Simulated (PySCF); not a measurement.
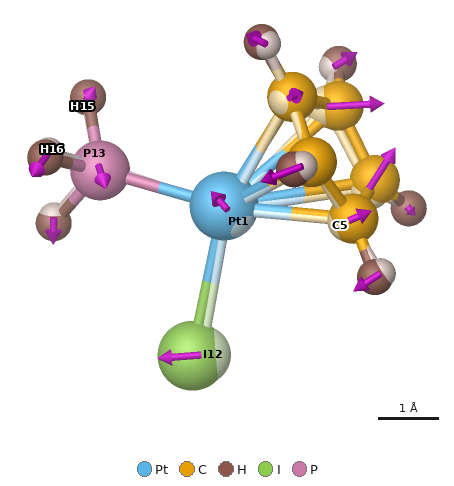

A relaxation of C₅H₈IPPt. The starting structure is drawn faded, the final one solid; purple arrows show the displacements, 5 times their true length. The two geometries are superimposed by the best rigid fit.

The picture is a ball-and-stick view, seen at a tilt.

The start comes from GFN2-xTB. Its atoms were then displaced at random by about 0.03 Å.

All numbers below come from PySCF, PBE0-D3(BJ)/def2-SVP geometry optimisation, gas phase. 

What happened in the run?

The atom that moves furthest after the best rigid fit is a C atom (0.19 Å). By element the largest moves are C 0.19 Å, H 0.17 Å, I 0.15 Å, P 0.11 Å, Pt 0.10 Å. Near-neighbour distances that change, for instance: C–C 1.535 → 1.375 Å, P–Pt 2.362 → 2.216 Å, C–Pt 2.134 → 2.279 Å, C–Pt 2.480 → 2.609 Å. Bond angles that change, for instance: Pt–C–H 136.6° → 125.9°, Pt–C–H 129.2° → 119.4°, Pt–C–H 135.7° → 125.9°. The energy falls by 1.519 eV in 10 geometry steps. Cost: 14 min on 1 thread of Intel(R) Xeon(R) Processor @ 2.50GHz (shared host).
